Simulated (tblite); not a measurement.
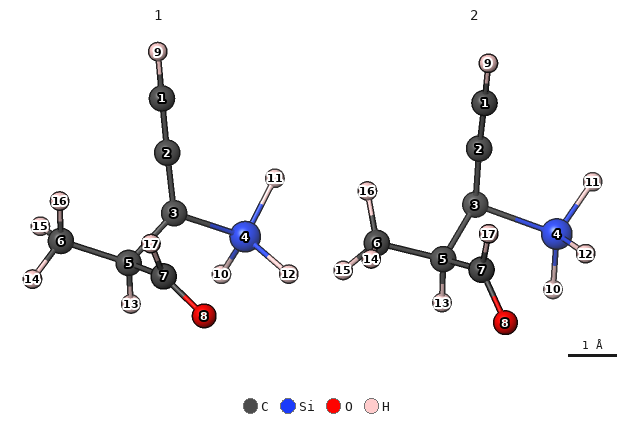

Two geometries of C6H9OSi (multiplicity 2), drawn at one scale. One is the start of a relaxation, the other its converged end. The picture is a ball-and-stick view, seen at a tilt.

The calculation used tblite, GFN2-xTB geometry optimisation, gas phase. 

Q: Which geometry has the lower energy?

A: Structure 1 is the relaxed one. The atom that moves furthest after the best rigid fit is H15 (1.04 Å). By element the largest moves are H 1.04 Å, C 0.65 Å, O 0.47 Å, Si 0.14 Å. Some distances before and after: C2–C3 1.479 → 1.371 Å, C3–C5 1.529 → 1.492 Å, C5–H13 1.125 → 1.092 Å, C6–H14 1.120 → 1.088 Å. Bond angles that change, for instance: Si4–C3–C5 104.8° → 119.3°, C3–C5–C7 105.5° → 93.7°, C2–C3–Si4 109.8° → 121.0°. Among other motions, groups turn about C5–C6 by about 45°, C5–C7 by about 25°. The energy falls by 28.1 kcal/mol in 133 geometry steps. Cost: 0.98 s on 1 thread of Arm Neoverse V1, with other jobs on the host.
